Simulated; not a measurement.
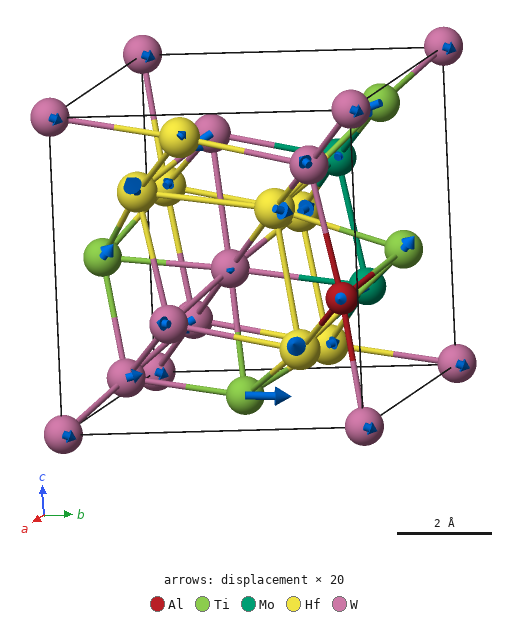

A relaxation of a crystal of Hf₇Ti₃AlMo₂W₇ (a generated structure, set up in P1) (coarse preliminary run). The starting structure is drawn; blue arrows show the displacements (the part carried along by the change of the cell is left out), magnified 20 times.

Style: ball-and-stick. Shown: the cell of the calculation, reduced to other axes, slightly off an axis. Lengths and directions refer to the drawn axes.

Case: elements placed on the bcc lattice at random, relaxed further on a centred mesh.

Level of theory: DFT PBE, scalar-relativistic, plane waves, PAW. Set-up: plane-wave cutoff 420 eV; k-point mesh 3 × 3 × 3; occupations gaussian; smearing width 0.1 eV; no spin polarisation; cell and atoms relaxed; force threshold 0.04 eV/Å; at most 25 steps.

Describe the change and its energy.

The atom that moves furthest relative to the cell is a Ti atom (0.050 Å roughly along [−1 2 0]). By element the largest moves are Ti 0.050 Å, Hf 0.041 Å, Mo 0.037 Å, W 0.036 Å, Al 0.012 Å. The drawn cell changes at constant volume: a 7.150 → 7.181 Å (+0.4 %), b 7.185 → 7.169 Å (−0.2 %), c 7.218 → 7.195 Å (−0.3 %), β 81.7° → 81.9°, γ 81.0° → 81.2°. Some distances before and after: Ti–Ti 3.266 → 3.184 Å, Hf–Hf 3.428 → 3.377 Å, Hf–W 2.795 → 2.846 Å, Hf–W 2.822 → 2.866 Å. The space group stays P1 (No. 1). The energy falls by 46.5 meV per cell of the calculation in 3 accepted moves (5 points after the start). Largest force component: 0.24 eV/Å at the start, 0.0091 eV/Å at the end. Pressure: 0.22 GPa at the start and −0.02 GPa at the end. The line search rejected the trial step at point 1 of the run. The SCF was repeated once at an unchanged geometry on a basis and grid sized afresh for the cell, which shifted the energy by less than 0.05 meV per cell of the calculation at most. Cost: 5.4 min on 4 threads of Arm Neoverse V1, on a shared host, peak memory 2.2 GiB.
